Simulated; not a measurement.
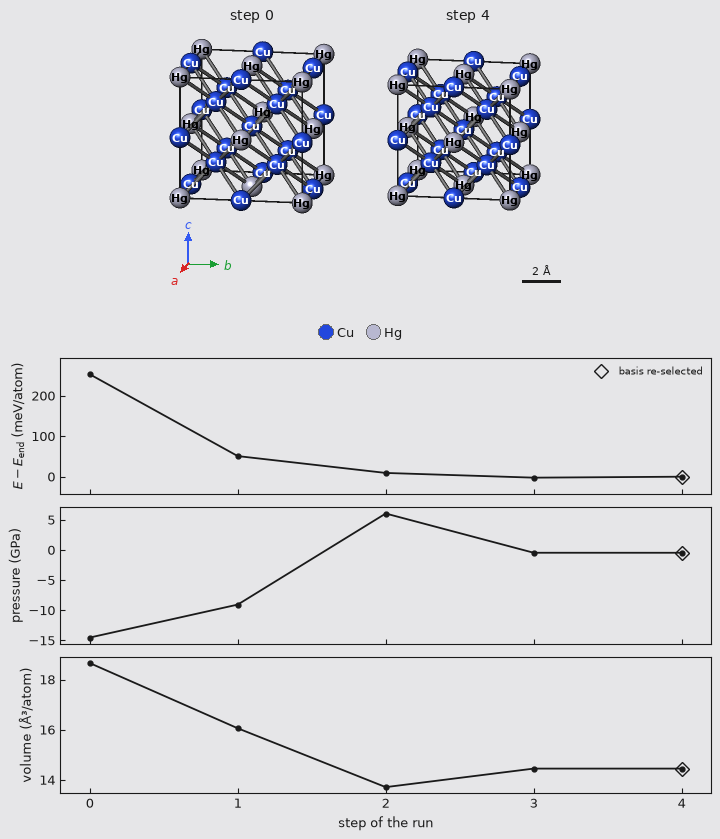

First and last geometry of a relaxation of crystalline Cu3Hg (a generated structure, set up in Fm-3m) (coarse preliminary run), with the history of the run. The picture is a ball-and-stick view of the conventional cell (4 times the calculation's cell), seen slightly off an axis. Lengths and directions refer to the drawn axes.

Method: DFT PBE, scalar-relativistic, plane waves, PAW. Settings: plane-wave cutoff 420 eV; k-point mesh 6 × 6 × 6; occupations gaussian; smearing width 0.1 eV; no spin polarisation; cell and atoms relaxed; force threshold 0.05 eV/Å; at most 80 steps.

**Did the run converge, and what did it change?**

It converged. Over 3 accepted moves (4 points after the start) the energy falls by 253 meV per atom. All forces vanish by symmetry, so only the cell relaxes. Pressure: −14.51 GPa at the start and −0.46 GPa at the end. At 1 point the geometry stayed and the basis and grid were re-selected for the new cell (energy shift of 2.4 meV per atom at most each time). No atom moves by more than 0.005 Å relative to the cell. Cell: a = b = c 6.683 → 6.138 Å (−8.2 %). Volume −22.5 %. Among the contacts that change: Cu–Hg 2.894 → 2.658 Å, Cu–Cu 2.894 → 2.658 Å. The space group stays Fm-3m (No. 225). The run took roughly 19 core-seconds on a shared host.
